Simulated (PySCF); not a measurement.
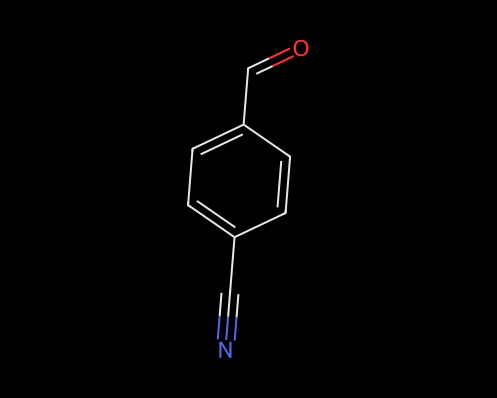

2D structure.

**Give its SMILES.**

N#Cc1ccc(C=O)cc1

**What is the molecular formula?**

C8H5NO.

**An optimisation with GFN2-xTB gave a structure of which point group?**

Cs. Other conformers may differ.

More results for the same structure follow; atom numbers are the same in all pictures, views and colours differ. The geometry was computed by an optimisation with GFN2-xTB. No frequency run is at hand to confirm it as a minimum.

## Shape

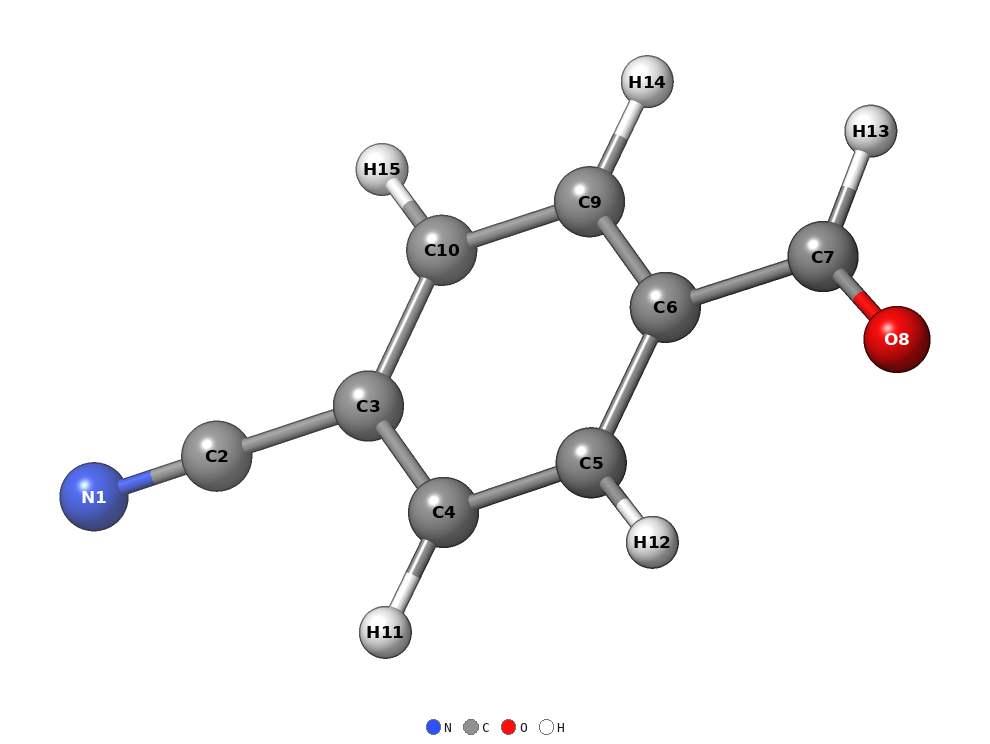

Atoms carry their numbers in the input. No frequency run is at hand to confirm it as a minimum.

**How are the neighbours of atom 9 arranged?**

C9 has 3 neighbours (C6 at 1.40, C10 at 1.38, H14 at 1.08 Å); the arrangement is trigonal planar.

**What is the geometry at C5?**

C5 has 3 neighbours (C4 at 1.38, C6 at 1.40, H12 at 1.08 Å); the arrangement is trigonal planar.

**What is the geometry at C7?**

C7 has 3 neighbours (C6 at 1.47, O8 at 1.20, H13 at 1.11 Å); the arrangement is trigonal planar.

**Describe the coordination of atom 4.**

C4 has 3 neighbours (C3 at 1.40, C5 at 1.38, H11 at 1.08 Å); the arrangement is trigonal planar.

**What is the dihedral angle C5–C6–C7–O8?**

0° in size, that is syn (eclipsed).

## Electronic properties

No frequency run is at hand to confirm it as a minimum. Level of theory: PBE0/pcSseg-1, gas phase (PySCF 2.14.0).

Predict the main results.

- dipole moment: 2.47 D
- HOMO energy (Kohn–Sham orbital): −8.09 eV
- LUMO energy (Kohn–Sham orbital): −2.83 eV
- HOMO–LUMO gap: 5.26 eV

## Quadrupole coupling

No frequency run is at hand to confirm it as a minimum. Electric field gradients from the ground-state density, PBE0/pcSseg-1 (PySCF 2.14.0), non-relativistic apart from any core potentials.

Give the largest field-gradient component, the quadrupole coupling constant and the asymmetry for 14N at N1 (Q = 20.44 mb), 17O at O8 (Q = −25.6 mb), 2H at H11 (Q = 2.86 mb), 2H at H12 (Q = 2.86 mb), 2H at H13 (Q = 2.86 mb), 2H at H14 (Q = 2.86 mb).

```csv
atom,V_zz (a.u.),e²qQ/h (MHz),η
N1,−0.987,−4.74,0.04
O8,−2.010,12.09,0.55
H11,0.321,0.216,0.07
H12,0.319,0.214,0.04
H13,0.268,0.180,0.03
H14,0.322,0.216,0.07
```

## NMR shielding

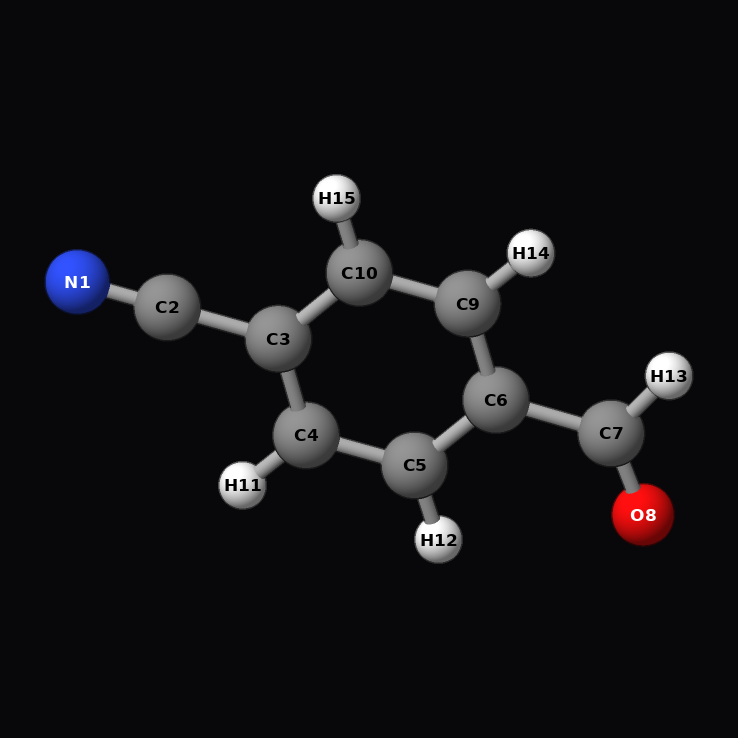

No frequency run is at hand to confirm it as a minimum. Properties computed with GIAO PBE0/pcSseg-1 NMR shielding, non-relativistic, gas phase (PySCF 2.14.0). Principal shieldings σ11 ≤ σ22 ≤ σ33, span Ω = σ33 − σ11, skew κ = 3(σiso − σ22)/Ω.

**Which C atom has the most anisotropic shielding?**

C2, with a span of 353 ppm.

Give the shielding tensors of the C atoms.

| atom | σ11 | σ22 | σ33 | σiso | Ω | κ |
| --- | --- | --- | --- | --- | --- | --- |
| C2 | −59.8 | −44.1 | 293.2 | 63.1 | 353.0 | 0.91 |
| C3 | −44.1 | 65.4 | 170.2 | 63.8 | 214.2 | −0.02 |
| C4 | −60.3 | 26.3 | 173.7 | 46.6 | 234.0 | 0.26 |
| C5 | −53.2 | 21.3 | 189.3 | 52.5 | 242.5 | 0.39 |
| C6 | −48.2 | 14.1 | 168.3 | 44.7 | 216.5 | 0.42 |
| C7 | −96.2 | −12.5 | 83.7 | −8.3 | 179.9 | 0.07 |
| C9 | −53.4 | 17.6 | 178.3 | 47.5 | 231.6 | 0.39 |
| C10 | −61.4 | 27.7 | 173.7 | 46.7 | 235.1 | 0.24 |

Shieldings and span in ppm.

## Ring current

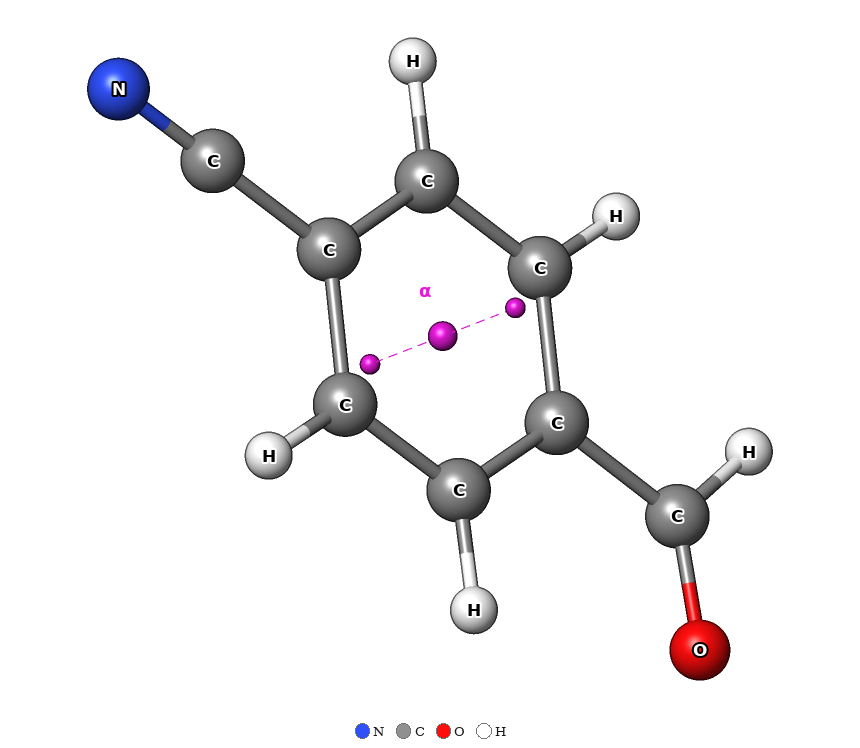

The small points mark where nucleus-independent chemical shifts (NICS) were computed: at the centre of each lettered ring and 1 Å above and below it. No frequency run is at hand to confirm it as a minimum. Method: GIAO PBE0/pcSseg-1 NMR shielding, non-relativistic, gas phase (PySCF 2.14.0).

Give NICS(0), NICS(1) and the out-of-plane component NICS(1)zz for each ring (means of the two sides).

```tsv
ring	members	NICS(0)	NICS(1)	NICS(1)zz
α	C6	−8.5	−11.2	−27.0
```

Values in ppm.

**What do the values say about the ring currents?**

Ring α: diatropic, as in an aromatic ring. NICS is one index among several.

Run time: the PBE0/pcSseg-1 NMR shielding run behind this (15 atoms in its input) took 20 s of wall time on one thread (processor not recorded).
